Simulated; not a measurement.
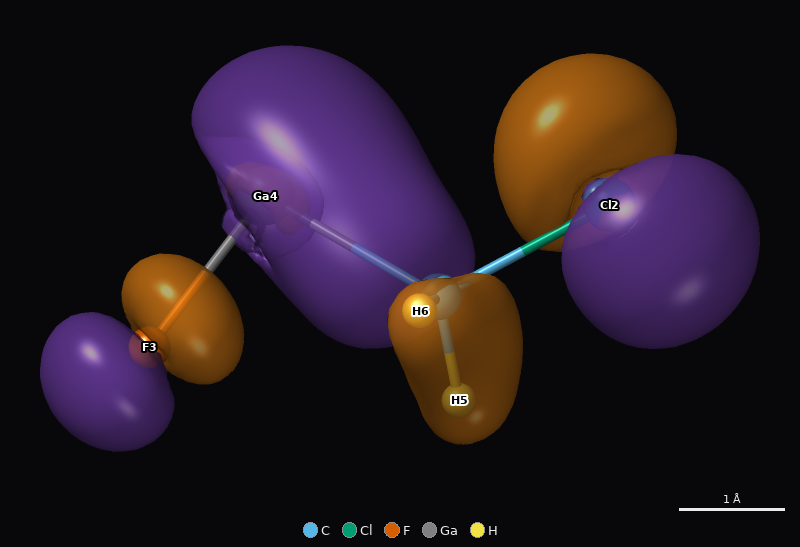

CH2ClFGa (charge −1). The HOMO−1 at ±0.1 Å⁻³ᐟ² (orange and purple are the two phases), seen at a tilt.

Geometry: B3LYP-D3(BJ)/def2-SVPD.

Method: isolated molecule in a Gaussian basis; Kohn-Sham density functional theory, functional PBE0.

```yaml
atoms:
  - { symbol: C, position_ang: [0.4057, -0.5117, -0.3181] }
  - { symbol: Cl, position_ang: [1.8017, -1.6043, -0.9109] }
  - { symbol: F, position_ang: [-1.2088, 0.9828, 1.4911] }
  - { symbol: Ga, position_ang: [0.3803, -0.0462, 1.7897] }
  - { symbol: H, position_ang: [0.4864, 0.3969, -0.9364] }
  - { symbol: H, position_ang: [-0.5091, -1.0409, -0.6304] }
```

Q: What is the character of this orbital?

A: It lies mainly on Cl2 (about 35 %), Ga4 (about 25 %), F3 (about 20 %) and C1 (about 15 %). Its energy is −3.26 eV.

Timing: the run behind this (6 atoms in its input) took 6.6 s of wall time on 2 threads of Arm Neoverse V2. The host was shared, and the program was a development build.
